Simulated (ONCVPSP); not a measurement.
## Pseudopotential generation, with input and output: Tb

Terbium (Tb, Z = 65), core [Kr] 4d10 5s2, reference valence 4f8 5p6 5d1 6s2, valence charge 17. Level asked for: ONCV potential, PBE, scalar-relativistic, made with ONCVPSP 4.0.1.

Input file:
```
# ATOM AND REFERENCE CONFIGURATION
# atsym  z   nc   nv     iexc    psfile
  Tb 65.00   10    4        4      upf
#
#   n    l    f
    1    0    2.00
    2    0    2.00
    2    1    6.00
    3    0    2.00
    3    1    6.00
    3    2   10.00
    4    0    2.00
    4    1    6.00
    4    2   10.00
    5    0    2.00
    4    3    8.00
    5    1    6.00
    5    2    1.00
    6    0    2.00
#
# PSEUDOPOTENTIAL AND OPTIMIZATION
# lmax
    3
#
#   l,   rc,      ep,       ncon, nbas, qcut
    0    2.70    0.00    4    7    2.50
    1    1.90    0.00    4    8    5.80
    2    2.60    0.00    5   10    5.40
    3    0.85    0.00    3    8   23.00
#
# LOCAL POTENTIAL
# lloc, lpopt,  rc(5),   dvloc0
    4    4    0.80    2.00
#
# VANDERBILT-KLEINMAN-BYLANDER PROJECTORs
# l, nproj, debl
    0    2    2.30
    1    2    1.80
    2    2    1.40
    3    2    1.90
#
# MODEL CORE CHARGE
# icmod, fcfact, rcfact
    0    0.00    0.00
#
# LOG DERIVATIVE ANALYSIS
# epsh1, epsh2, depsh
   -3.00    5.00    0.02
#
# OUTPUT GRID
# rlmax, drl
    6.00    0.01
#
# TEST CONFIGURATIONS
# ncnf
    4
# nvcnf
#   n    l    f
    4
    4    3    9.00
    5    1    6.00
    5    2    0.00
    6    0    2.00
#
    4
    4    3    9.00
    5    1    6.00
    5    2    0.00
    6    0    1.00
#
    4
    4    3    9.00
    5    1    6.00
    5    2    0.00
    6    0    0.00
#
    4
    4    3    9.00
    5    1    6.00
    5    2    0.00
    6    0    1.50
#
```

Hardware: 1 CPU thread, shared host.

Launched with:
```bash
oncvpsp.x < Tb.dat > Tb.out
```

The program's output (extracts):
```
ONCVPSP  (Optimized Norm-Conservinng Vanderbilt PSeudopotential)
scalar-relativistic version 4.0.1

#   n    l    f        energy (Ha)
    1    0    2.00    -1.9061389E+03
    2    0    2.00    -3.1618985E+02
    2    1    6.00    -2.8096581E+02
    3    0    2.00    -7.0356182E+01
    3    1    6.00    -5.9495645E+01
    3    2   10.00    -4.5352339E+01
    4    0    2.00    -1.4148191E+01
    4    1    6.00    -1.0568174E+01
    4    2   10.00    -5.6550368E+00
    5    0    2.00    -1.8842955E+00
    4    3    8.00    -3.2962952E-01
    5    1    6.00    -1.0249071E+00
    5    2    1.00    -8.9064890E-02
    6    0    2.00    -1.5414008E-01

Reference configufation results
  iterations    33
  all-electron total energy (Ha)   -1.17087901D+04

Begin loop to  construct optimized pseudo wave functions
and semi-local pseudopoentials for all angular momenta

   Wellstate for l =  0  n =  8
     eigenvalue =   2.1459
     asymptotic potential =   2.6459
     half-point radius =  4.5679

Calculating optimized projector #   1

 for l=   0

    Fraction of norm inside rc  0.173807
    Optimizing pswf for qcut=   2.51 a_B^-1,  ecut=   3.14 Ha
    Residual kinetic energy error=  8.50D-04 Ha

    Energy error per electron        Cutoff
         Ha          eV             Ha
         0.01000     0.27211        1.08
         0.00100     0.02721        2.45
         0.00010     0.00272       15.24
         0.00001     0.00027       20.04

Calculating optimized projector #   2

 for l=   0

    Fraction of norm inside rc  0.161418
    Optimizing pswf for qcut=   2.51 a_B^-1,  ecut=   3.14 Ha
    Residual kinetic energy error=  1.14D-01 Ha

    Energy error per electron        Cutoff
         Ha          eV             Ha
         0.01000     0.27211       18.34
         0.00100     0.02721       23.53
         0.00010     0.00272       30.17
         0.00001     0.00027       44.02

   Wellstate for l =  1  n =  7
     eigenvalue =   0.7751
     asymptotic potential =   1.2751
     half-point radius =  5.5833

Calculating optimized projector #   1

 for l=   1

    Fraction of norm inside rc  0.780617
    Optimizing pswf for qcut=   5.81 a_B^-1,  ecut=  16.88 Ha
    Residual kinetic energy error=  7.57D-05 Ha

    Energy error per electron        Cutoff
         Ha          eV             Ha
         0.01000     0.27211        5.56
         0.00100     0.02721       12.75
         0.00010     0.00272       16.80
         0.00001     0.00027       51.80

Calculating optimized projector #   2

 for l=   1

    Fraction of norm inside rc  0.061946
    Optimizing pswf for qcut=   5.81 a_B^-1,  ecut=  16.88 Ha
    Residual kinetic energy error=  7.77D-05 Ha

    Energy error per electron        Cutoff
         Ha          eV             Ha
         0.01000     0.27211        5.12
         0.00100     0.02721       12.06
         0.00010     0.00272       16.58
         0.00001     0.00027       37.68

   Wellstate for l =  2  n =  7
     eigenvalue =   1.3109
     asymptotic potential =   1.8109
     half-point radius =  5.2428

Calculating optimized projector #   1

 for l=   2

    Fraction of norm inside rc  0.522592
    Optimizing pswf for qcut=   5.40 a_B^-1,  ecut=  14.59 Ha
    Residual kinetic energy error=  4.35D-07 Ha

    Energy error per electron        Cutoff
         Ha          eV             Ha
         0.01000     0.27211        6.30
         0.00100     0.02721        8.72
         0.00010     0.00272       10.82
         0.00001     0.00027       12.63

Calculating optimized projector #   2

 for l=   2

    Fraction of norm inside rc  0.154298
    Optimizing pswf for qcut=   5.40 a_B^-1,  ecut=  14.59 Ha
    Residual kinetic energy error=  1.42D-06 Ha

    Energy error per electron        Cutoff
         Ha          eV             Ha
         0.01000     0.27211        7.36
         0.00100     0.02721        9.75
         0.00010     0.00272       11.68
         0.00001     0.00027       13.34

   Wellstate for l =  3  n =  5
     eigenvalue =   1.5704
     asymptotic potential =   2.0704
     half-point radius =  2.6117

Calculating optimized projector #   1

 for l=   3

    Fraction of norm inside rc  0.618275
    Optimizing pswf for qcut=  23.01 a_B^-1,  ecut= 264.74 Ha
    Residual kinetic energy error=  9.40D-07 Ha

    Energy error per electron        Cutoff
         Ha          eV             Ha
         0.01000     0.27211      164.91
         0.00100     0.02721      193.19
         0.00010     0.00272      215.23
         0.00001     0.00027      234.15

Calculating optimized projector #   2

 for l=   3

    Fraction of norm inside rc  0.080751
    Optimizing pswf for qcut=  23.01 a_B^-1,  ecut= 264.74 Ha
    Residual kinetic energy error=  1.76D-08 Ha

    Energy error per electron        Cutoff
         Ha          eV             Ha
         0.01000     0.27211      146.52
         0.00100     0.02721      178.21
         0.00010     0.00272      204.22
         0.00001     0.00027      225.23

Construct Vanderbilt / Kleinmman-Bylander projectors

B matrix Hermiticity error, ll=   0
   1   2   -1.0081E-04

  Orthonormal projector coefficients  1.2477E+01  1.2374E+00

B matrix Hermiticity error, ll=   1
   1   2   -1.6204E-04

  Orthonormal projector coefficients  1.2700E+01  1.1833E+00

B matrix Hermiticity error, ll=   2
   1   2   -7.6375E-05

  Orthonormal projector coefficients  7.5846E+00  4.9314E-01

B matrix Hermiticity error, ll=   3
   1   2    5.1256E-04

  Orthonormal projector coefficients -4.1884E+01 -9.6562E+00

Pseudoatom total energy -100.180351

Diagnostic tests using Vanderbilt-Kleinman-Bylander pseudopotentials
  1 or more projectors used as specified by nproj input data

   l    rcore       rmatch      e in        delta e   norm test  slope test

   0   2.7086038   2.7908429  -0.1541401   0.0000001   0.9999851   0.9999831
   0   2.7086038   2.7908429   2.1458599   0.0000070   1.0001712   1.0001712

   1   1.9031132   1.9608958  -1.0249071  -0.0000041   1.0000901   1.0001008
   1   1.9031132   1.9608958   0.7750929   0.0000092   1.0003480   1.0003480

   2   2.6131094   2.6924491  -0.0890649   0.0000002   1.0000276   1.0000296
   2   2.6131094   2.6924491   1.3109351   0.0000138   1.0001593   1.0001593

   3   0.8537588   0.8796808  -0.3296295   0.0001188   1.0003508   1.0002153
   3   0.8537588   0.8796808   1.5703705  -0.0000363   1.0007098   1.0007098

 Testing for bound ghosts
   n   l    E NL Schr. Eq   E Basis Diag.   E Cutoff

       0                      -10.117413     25.27  WARNING - GHOST(-)
   1   0       -0.154140       -0.148373     25.27

   2   1       -1.024911       -1.024863     83.69

   3   2       -0.089065       -0.086213     81.09

   4   3       -0.329511       -0.307476    532.67

 Testing for highly-localized positive-energy ghosts
       l    <radius>/rc     E Basis Diag.   E Cutoff

       0        0.885256        0.158217     25.27  WARNING - GHOST(+)

       1        0.297152        2.810967     83.69  WARNING - GHOST(+)

Test configuration 0

   n   l     f        eae           eps        diff
   1   0  2.0000-1906.13887598
   2   0  2.0000 -316.18985362
   2   1  6.0000 -280.96581276
   3   0  2.0000  -70.35618238
   3   1  6.0000  -59.49564544
   3   2 10.0000  -45.35233908
   4   0  2.0000  -14.14819133
   4   1  6.0000  -10.56817405
   4   2 10.0000   -5.65503685
   5   0  2.0000   -1.88429549
   4   3  8.0000   -0.32962952   -0.32951070    1.19D-04
   5   1  6.0000   -1.02490714   -1.02491119   -4.05D-06
   5   2  1.0000   -0.08906489   -0.08906465    2.43D-07
   6   0  2.0000   -0.15414008   -0.15414000    7.34D-08

    Total energies and differences
      AE_ref= -1.17087901D+04  AE_tst= -1.17087901D+04  dif=  0.00D+00
      PS_ref= -1.00180351D+02  PS_tst= -1.00180351D+02  dif=  4.12D-13
      PSP excitation error= -4.12D-13

Test configuration 1

sratom123: lschfb convergence ERROR n,l,iter=   4   3   4
```

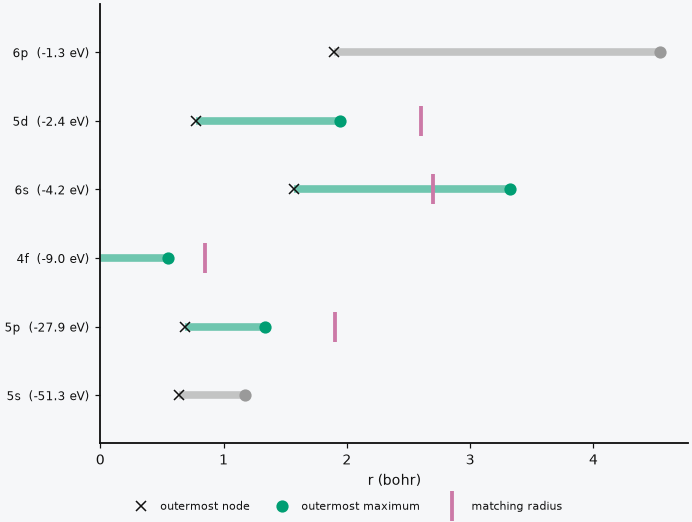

*Outer shells of the all-electron reference atom: each bar runs from the outermost node (or the nucleus) to the outermost maximum of u(r); the tick is the radius chosen for the pseudo-wave. Shells without a tick have no pseudo-wave of their own. Levels, nodes and maxima are from ld1.x, scalar-relativistic.*

- Radii against the shells: 5p: 1.90 bohr, outside the maximum; 4f: 0.85 bohr, outside the maximum; 6s: 2.70 bohr, between node and maximum; 5d: 2.60 bohr, outside the maximum.

What the run reported:

- outcome: ended with an error
- wall time: 3.5 s

What went wrong:

The generator stopped with the message “sratom123: lschfb convergence ERROR n,l,iter= 4 3 4”. In words: the all-electron bound-state solver failed for one shell. It was at work on the f channel when it stopped.
